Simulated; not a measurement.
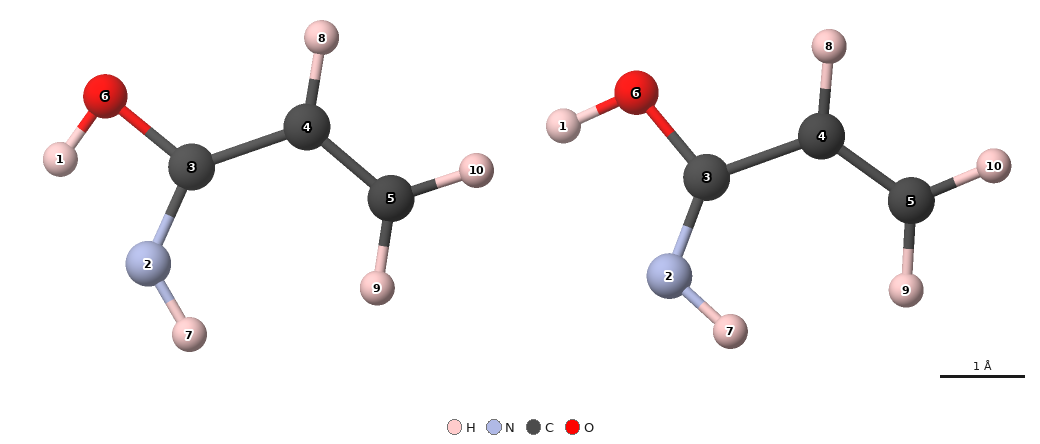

Two geometries of C3H5NO (started from a transition state, displaced along its imaginary mode), drawn at one scale. One is the start of a relaxation, the other its converged end. A ball-and-stick model, seen face on.

These are results of RKS PBE0-D4/def2-TZVP, not measurements. Set-up: force threshold 0.005 eV/Å; at most 200 steps.

Question: Which one is relaxed?

Answer: The right one is the relaxed one. The largest move after the best rigid fit is that of H1, 0.48 Å. Largest moves by element: H 0.48 Å, O 0.18 Å, N 0.18 Å, C 0.14 Å. Among the contacts that change: H1–O6 0.929 → 0.967 Å, N2–H7 0.986 → 1.015 Å, C3–C4 1.469 → 1.476 Å, N2–C3 1.271 → 1.265 Å. Bond angles that change, for instance: H1–O6–C3 86.5° → 106.1°, N2–C3–O6 104.9° → 119.6°, C3–N2–H7 125.4° → 111.6°. Over 22 accepted moves (27 points after the start) the energy falls by 82.5 kJ/mol. The largest force component goes from 4.1 to 0.0035 eV/Å. The line search rejected the trial steps at points 3, 7, 13, 15, 17 of the run, counted from 0. The forces were under the threshold at step 11 (counted from 0), but the run went on from there. Cost: 63 s on 4 threads of Arm Neoverse V1, on a shared host.
